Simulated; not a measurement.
**A two-dimensional sheet of ZrS₂ of the 1T type: a line through a two-coordinate scan**

How does the energy of a two-dimensional sheet of ZrS₂ of the 1T type (3 atoms in the cell) vary with lattice constant a of the sheet (both vectors scaled alike), at thickness: height of S2 above S3, all heights scaled alike = 3.107 Å?

Computed with an electronic-structure code (DFT PBE+D3(BJ), scalar-relativistic, plane waves, PAW, unless a step's input says otherwise).

17 further runs of the same task are left out: 17 set aside as unsound or not needed.

## (1) The starting structure

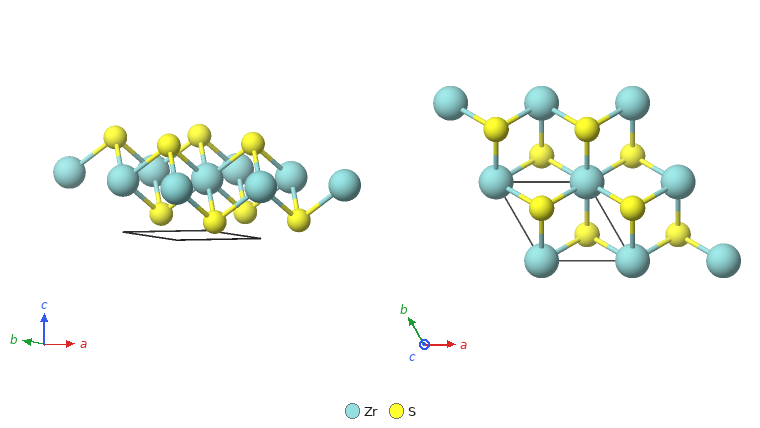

The starting structure, seen from the side (left, normal up) and from above (right) (zirconium light teal, sulfur yellow; 2×2 surface cells, with atoms on the cell's edges repeated; the outline under the slab is one cell, and the vacuum is left out).

Coordinates:

```xyz
3
Lattice="3.5280 0.0000 0.0000 -1.7640 3.0553 0.0000 0.0000 0.0000 32.0000" Properties=species:S:1:pos:R:3 pbc="T T T"
Zr    0.0000    0.0000   16.0000
S     0.0000    2.0369   17.5535
S     1.7640    1.0184   14.4465
```

This is the geometry of the first run shown, built on a cell relaxed beforehand with the same method.

## (2) Plan of the line

Atoms count from 1 in the order of the input.

The lattice constant and the thickness of a sheet are varied, nothing relaxed.

First coordinate, lattice constant a of the sheet (both vectors scaled alike): 7 values from 3.467 to 3.832 Å. Second coordinate, thickness: height of S2 above S3, all heights scaled alike: 7 values from 2.728 to 3.107 Å.

Nothing else is relaxed. Points are written as (first, second).

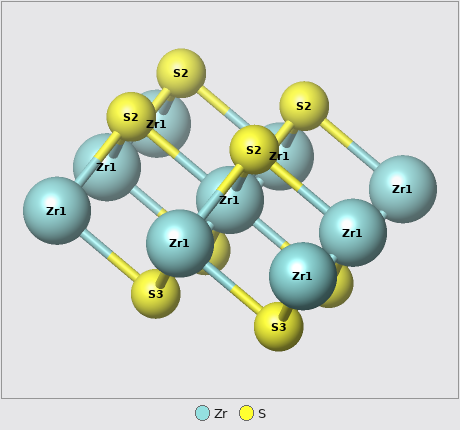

The geometry at (3.528 Å, 3.107 Å).

## (3) Grid point (3.528 Å, 3.107 Å)

Along c the cell is not periodic, so the sheet has no images above or below.

input.yaml reads:

```yaml
crystal:
  lattice:
    - [3.528, 0.0, 0.0]
    - [-1.764, 3.0553376246, 0.0]
    - [0.0, 0.0, 32.0]
  atoms:
    - { symbol: Zr, position: [0.0, 0.0, 0.5] }
    - { symbol: S, position: [0.3333333333, 0.6666666667, 0.548546875] }
    - { symbol: S, position: [0.6666666667, 0.3333333333, 0.451453125] }
  periodic: [true, true, false]
basis:
  ecutwfc: 420
kpoints:
  mp_grid: { grid: [9, 9, 1] }
hamiltonian:
  xc: pbe
  pseudopotentials: { kind: paw, paw: { folder: soft_1 } }
  dispersion: d3bj
scf:
  occupations: { method: gaussian, width: 0.02 }
output:
  forces: true
  stress: true
  eigenvalues: true
```

Started as:

```
dft run input.yaml --threads 1 --pin off --max-ram 3072MiB --backend cpu --events-out ev --progress --plain --runs-dir out
```

The log of the run, shortened:

```text
Warning: RAYON_NUM_THREADS=1 ignored (pool sized by the plan → 1); use --threads N
[...]
Pseudopotentials: kind: paw
Pseudopotential: Zr, paw, valence charge 12, recommended cutoff 420 eV (normal), <dir>
Pseudopotential: S, paw, valence charge 6, recommended cutoff 420 eV (normal), <dir>
Functional definition: PBE
[...]
Crystal: 3 atoms, lattice volume = 344.935 Å³
Basis set: ecut = 420 eV, 6677 PW (Γ), exchange–correlation on 48×48×432 points (8 copies of the dense FFT grid, shifted against one another)
Bands: 16, of which v1, the nominal top of the filled ones, is band 12 counted from 1 (11 counted from 0)
Symmetry: 12 space group operations
Space group: P-3m1 (ITA 164), of the structure as read, at distance tolerance 7.0e-5 Å
k-points: 12 of 81
[...]
SCF iter   1: F=—  HF=-5994.056992 eV  |F-HF|=—  |Δ(HF+E_count)|=         —  Δρ=2.15e-2  dr2=2.48e0  ethr=3.10e-3  ⟨swp⟩=18.3  Hψ=2110  notcnv=0
[...]
SCF iter  10: F=-5993.300145 eV  HF=-5993.300145 eV  |F-HF|=1.04e-8  |Δ(HF+E_count)|=   1.29e-7  Δρ=1.30e-6  dr2=1.41e-8  ethr=4.17e-10  ⟨swp⟩=5.4  Hψ=1023  notcnv=0
[...]
SCF converged after 10 iterations
Free energy (F): -5993.300145 eV
[...]
E sigma→0 (E₀):  -5993.300145 eV
Fermi energy:    -5.811770 eV
[...]
--- Forces (eV/Å), atoms counted from 1 ---
  atom   1  Zr    -0.00000000     0.00000000     0.00000000
  atom   2  S      0.00000000    -0.00000000    -0.49137648
  atom   3  S      0.00000000     0.00000000     0.49137648
[...]
--- 2D stress c σ (N/m, compression-positive) ---
        2.432511       0.000000       0.000000
       -0.000000       2.432511       0.000000
        0.000000       0.000000       0.000000
  P = ½ c Tr σ = 2.4325 N/m
--- Band table (eV; the first three rows and the last of 12) ---
  k-point 0: bands = ["-55.0521", "-33.1294", "-32.9383", "-32.9383", "-18.8578", "-17.8032", "-10.3292", "-8.5582", "-8.5582", "-7.4635", "-6.0931", "-6.0931", "-4.5007", "-4.5007", "-4.1314", "-1.2604"]
[...]
```

Wall time 6.4 s (1 thread of Intel Xeon Platinum 8259CL at 2.50GHz (Skylake/Cascade Lake), shared host); peak memory 0.5 GiB.

From the log: gap on the mesh 0.56 eV (a mesh can miss band crossings, so it may be none).

## (4) Grid point (3.649 Å, 3.107 Å)

input.yaml, as its differences from that of step 3:

```diff
@@ -2,4 +2,4 @@
   lattice:
-    - [3.528, 0.0, 0.0]
-    - [-1.764, 3.0553376246, 0.0]
+    - [3.649, 0.0, 0.0]
+    - [-1.8245, 3.1601266984, 0.0]
     - [0.0, 0.0, 32.0]
```

Started as:

```
dft run input.yaml --threads 1 --pin off --max-ram 3072MiB --backend cpu --events-out ev --progress --plain --runs-dir out
```

The log of the run, shortened:

```text
Warning: RAYON_NUM_THREADS=1 ignored (pool sized by the plan → 1); use --threads N
[...]
[... 4 set-up lines as earlier in the session ...]
[...]
Crystal: 3 atoms, lattice volume = 369.002 Å³
Basis set: ecut = 420 eV, 7127 PW (Γ), exchange–correlation on 50×50×432 points (8 copies of the dense FFT grid, shifted against one another)
Bands: 16, of which v1, the nominal top of the filled ones, is band 12 counted from 1 (11 counted from 0)
[... 1 set-up line as earlier in the session ...]
Space group: P-3m1 (ITA 164), of the structure as read, at distance tolerance 7.2e-5 Å
k-points: 12 of 81
[...]
SCF iter   1: F=—  HF=-5994.126020 eV  |F-HF|=—  |Δ(HF+E_count)|=         —  Δρ=2.18e-2  dr2=2.95e0  ethr=3.10e-3  ⟨swp⟩=17.1  Hψ=2013  notcnv=0
[...]
SCF iter  10: F=-5993.299334 eV  HF=-5993.299335 eV  |F-HF|=2.60e-8  |Δ(HF+E_count)|=   4.64e-7  Δρ=2.19e-6  dr2=4.42e-8  ethr=4.17e-10  ⟨swp⟩=9.7  Hψ=1534  notcnv=0
[...]
SCF converged after 10 iterations
Free energy (F): -5993.299334 eV
[...]
E sigma→0 (E₀):  -5993.299334 eV
Fermi energy:    -5.922467 eV
[...]
--- Forces (eV/Å), atoms counted from 1 ---
  atom   1  Zr    -0.00000000    -0.00000000     0.00000000
  atom   2  S      0.00000000    -0.00000000    -1.02793822
  atom   3  S      0.00000000     0.00000000     1.02793822
[...]
--- 2D stress c σ (N/m, compression-positive) ---
       -2.212998      -0.000000      -0.000000
       -0.000000      -2.212998      -0.000000
        0.000000       0.000000       0.000000
  P = ½ c Tr σ = -2.2130 N/m
--- Band table (eV; the first three rows and the last of 12) ---
  k-point 0: bands = ["-55.4559", "-33.4672", "-33.3360", "-33.3360", "-18.6829", "-17.7387", "-10.1300", "-8.6523", "-8.6523", "-7.3842", "-6.3414", "-6.3414", "-4.7214", "-4.7214", "-4.1967", "-1.6451"]
[...]
```

Wall time 7.4 s (1 thread of Intel Xeon Platinum 8259CL at 2.50GHz (Skylake/Cascade Lake), shared host); peak memory 0.53 GiB.

Read from this run: gap on the mesh 0.84 eV; ionisation potential 6.34 eV; electron affinity 5.50 eV.

## (5) The run at (3.710 Å, 3.107 Å)

input.yaml, as its differences from that of step 4:

```diff
@@ -2,4 +2,4 @@
   lattice:
-    - [3.649, 0.0, 0.0]
-    - [-1.8245, 3.1601266984, 0.0]
+    - [3.71, 0.0, 0.0]
+    - [-1.855, 3.212954248, 0.0]
     - [0.0, 0.0, 32.0]
```

Started as:

```
dft run input.yaml --threads 1 --pin off --max-ram 3072MiB --backend cpu --events-out ev --progress --plain --runs-dir out
```

The log of the run, shortened:

```text
Warning: RAYON_NUM_THREADS=1 ignored (pool sized by the plan → 1); use --threads N
[...]
[... 4 set-up lines as earlier in the session ...]
[...]
Crystal: 3 atoms, lattice volume = 381.442 Å³
Basis set: ecut = 420 eV, 7487 PW (Γ), exchange–correlation on 50×50×432 points (8 copies of the dense FFT grid, shifted against one another)
Bands: 16, of which v1, the nominal top of the filled ones, is band 12 counted from 1 (11 counted from 0)
[... 1 set-up line as earlier in the session ...]
Space group: P-3m1 (ITA 164), of the structure as read, at distance tolerance 7.3e-5 Å
k-points: 12 of 81
[...]
SCF iter   1: F=—  HF=-5994.103097 eV  |F-HF|=—  |Δ(HF+E_count)|=         —  Δρ=2.19e-2  dr2=3.26e0  ethr=3.10e-3  ⟨swp⟩=16.5  Hψ=1966  notcnv=0
[...]
SCF iter  10: F=-5993.222397 eV  HF=-5993.222397 eV  |F-HF|=3.42e-8  |Δ(HF+E_count)|=   2.37e-7  Δρ=1.75e-6  dr2=3.86e-8  ethr=4.17e-10  ⟨swp⟩=8.9  Hψ=1404  notcnv=0
[...]
SCF converged after 10 iterations
Free energy (F): -5993.222397 eV
[...]
E sigma→0 (E₀):  -5993.222397 eV
Fermi energy:    -5.971591 eV
[...]
--- Forces (eV/Å), atoms counted from 1 ---
  atom   1  Zr     0.00000000    -0.00000000     0.00000000
  atom   2  S      0.00000000    -0.00000000    -1.25124702
  atom   3  S      0.00000000     0.00000000     1.25124702
[...]
--- 2D stress c σ (N/m, compression-positive) ---
       -4.075348       0.000000       0.000000
        0.000000      -4.075348       0.000000
        0.000000       0.000000       0.000000
  P = ½ c Tr σ = -4.0753 N/m
--- Band table (eV; the first three rows and the last of 12) ---
  k-point 0: bands = ["-55.6474", "-33.6329", "-33.5209", "-33.5209", "-18.5963", "-17.7032", "-10.0295", "-8.6837", "-8.6837", "-7.3437", "-6.4458", "-6.4458", "-4.8222", "-4.8222", "-4.2487", "-1.8274"]
[...]
```

Wall time 8.8 s (1 thread of Intel Xeon Platinum 8259CL at 2.50GHz (Skylake/Cascade Lake), shared host); peak memory 0.53 GiB.

From the log: gap on the mesh 0.95 eV; ionisation potential 6.45 eV; electron affinity 5.50 eV.

(Part 1 of 2 ends here.)
